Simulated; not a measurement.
# C₂₁H₁₅CoO₆: what the fields show

The calculation's input:

```
crystal:
  periodic: [false, false, false]
  atoms:
    - {symbol: Co, position_ang: [-0.003452, -0.001626, 0.004781]}
    - {symbol: O, position_ang: [0.083851, -0.002354, 1.880980]}
    - {symbol: C, position_ang: [1.292315, -0.010090, 2.318955]}
    - {symbol: C, position_ang: [1.513873, -0.009916, 3.714397]}
    - {symbol: C, position_ang: [2.704800, -0.019301, 4.436083]}
    - {symbol: C, position_ang: [4.028493, -0.030361, 3.982978]}
    - {symbol: C, position_ang: [4.463743, -0.035795, 2.653280]}
    - {symbol: C, position_ang: [3.726106, -0.032427, 1.472108]}
    - {symbol: C, position_ang: [2.327885, -0.020933, 1.269345]}
    - {symbol: O, position_ang: [1.873696, -0.017100, 0.066830]}
    - {symbol: H, position_ang: [0.580040, -0.001399, 4.286099]}
    - {symbol: H, position_ang: [2.579453, -0.016642, 5.524863]}
    - {symbol: H, position_ang: [4.807395, -0.035543, 4.751493]}
    - {symbol: H, position_ang: [5.550699, -0.044716, 2.513284]}
    - {symbol: H, position_ang: [4.285198, -0.038651, 0.530652]}
    - {symbol: O, position_ang: [-1.879981, 0.080963, 0.009196]}
    - {symbol: C, position_ang: [-2.320901, 1.288396, 0.014619]}
    - {symbol: C, position_ang: [-3.716857, 1.506679, 0.015891]}
    - {symbol: C, position_ang: [-4.441310, 2.695974, 0.021954]}
    - {symbol: C, position_ang: [-3.991337, 4.020764, 0.027373]}
    - {symbol: C, position_ang: [-2.662674, 4.459213, 0.030049]}
    - {symbol: C, position_ang: [-1.479805, 3.724343, 0.028909]}
    - {symbol: C, position_ang: [-1.273813, 2.326546, 0.022379]}
    - {symbol: O, position_ang: [-0.070226, 1.875239, 0.020424]}
    - {symbol: H, position_ang: [-4.286426, 0.571519, 0.011375]}
    - {symbol: H, position_ang: [-5.529794, 2.568073, 0.021075]}
    - {symbol: H, position_ang: [-4.761700, 4.797850, 0.030088]}
    - {symbol: H, position_ang: [-2.525245, 5.546526, 0.034491]}
    - {symbol: H, position_ang: [-0.539620, 4.285580, 0.032537]}
    - {symbol: O, position_ang: [-0.002238, -1.878045, -0.079018]}
    - {symbol: C, position_ang: [-0.009847, -2.318224, -1.286693]}
    - {symbol: C, position_ang: [-0.003878, -3.714032, -1.505795]}
    - {symbol: C, position_ang: [-0.013133, -4.437886, -2.695422]}
    - {symbol: C, position_ang: [-0.030410, -3.987233, -4.019879]}
    - {symbol: C, position_ang: [-0.043021, -2.658354, -4.457489]}
    - {symbol: C, position_ang: [-0.041794, -1.475870, -3.721964]}
    - {symbol: C, position_ang: [-0.026072, -1.270552, -2.324160]}
    - {symbol: O, position_ang: [-0.024030, -0.067207, -1.872183]}
    - {symbol: H, position_ang: [0.009689, -4.284078, -0.571005]}
    - {symbol: H, position_ang: [-0.005292, -5.526413, -2.568141]}
    - {symbol: H, position_ang: [-0.034298, -4.757165, -4.797387]}
    - {symbol: H, position_ang: [-0.056449, -2.520339, -5.544653]}
    - {symbol: H, position_ang: [-0.053622, -0.535424, -4.282659]}
basis:
  gaussian: {orbitals: def2-TZVP, fitting: {mean_field: def2-universal-jkfit}, initial_orbitals: start.molden}
hamiltonian: {xc: pbe0, dispersion: d4}
scf: {omitted_lower_state_checks: [starts]}
output: {forces: true, orbitals: {seedname: orbitals}}
```

Launched as:

```sh
dft run in.yaml --threads 4 --pin off --events-out ev --progress --plain --max-ram 46080MiB --backend cuda --devices 0, --max-vram 37GiB
```

Geometry: r2SCAN-D4/def2-SVP; not at a stationary point (largest force 0.6 eV/Å).

These are results of RKS PBE0-D4/def2-TZVP, not measurements.

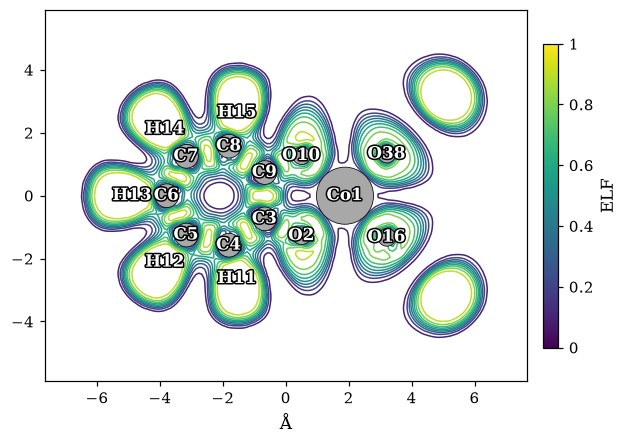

Figure 1. Electron localisation function on the plane of atoms O16, Co1 and O38. Grey discs cover the atomic cores.

**Read the bonding off the picture.**

The section cuts through Co, O, C and H sites.
C–O (1.29 Å): the ELF peaks at about 0.85 between the atoms, as expected for a short, strongly polar bond.
C–C (1.41 Å): the ELF peaks at about 0.95 between the atoms, as expected for localised, covalent bonding.
Co–O (1.88 Å): the ELF peaks at about 0.90 in the valence shell of O, 0.6 Å from its nucleus, and is about 0.25 at the midpoint.
C–H (1.09 Å): the ELF climbs to about 1 towards the hydrogen, as it does in any bond to H (an ordinary covalent bond to hydrogen).
C–C (1.47 Å): the ELF peaks at about 0.95 between the atoms (a shared electron pair).

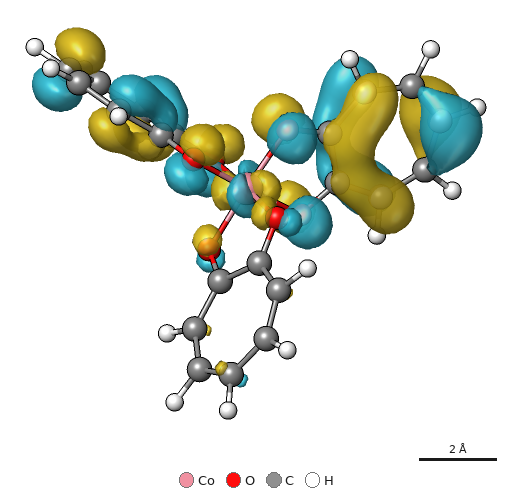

Figure 2. The HOMO at ±0.08 Å⁻³ᐟ² (yellow and cyan are the two phases), seen at a tilt.

**What is the character of this orbital?**

No atom holds more than about 10 % of it (Hirshfeld); by element the shares are C 60 %, O 30 % and Co 10 %. It is one of a degenerate set, so its orientation is arbitrary. Its energy is −6.04 eV.

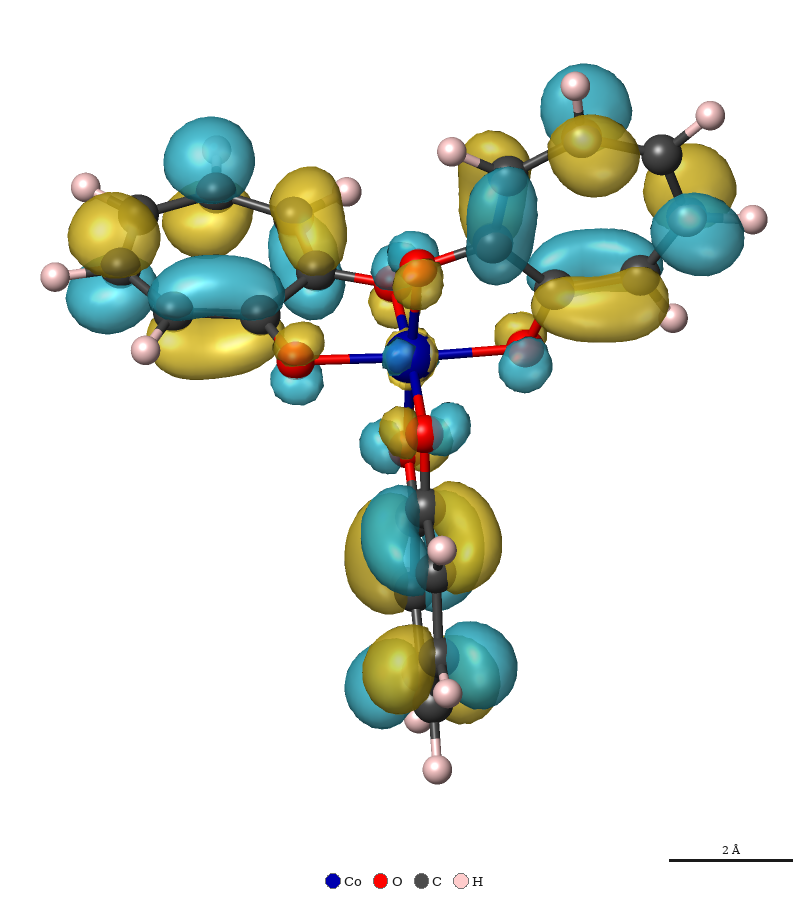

Figure 3. The LUMO at ±0.08 Å⁻³ᐟ² (yellow and cyan are the two phases), seen at an oblique angle.

**What is the character of this orbital?**

No atom holds more than about 10 % of it (Hirshfeld); by element the shares are C 80 %, O 10 % and H 5 %. Its energy is −1.78 eV.

Run time: the PBE0-D4/def2-TZVP single point behind this (43 atoms in its input) needed 11 s on one NVIDIA H100 GPU, with 4 threads of AMD EPYC 7R13. The host and GPU were shared, and the program was a development build.
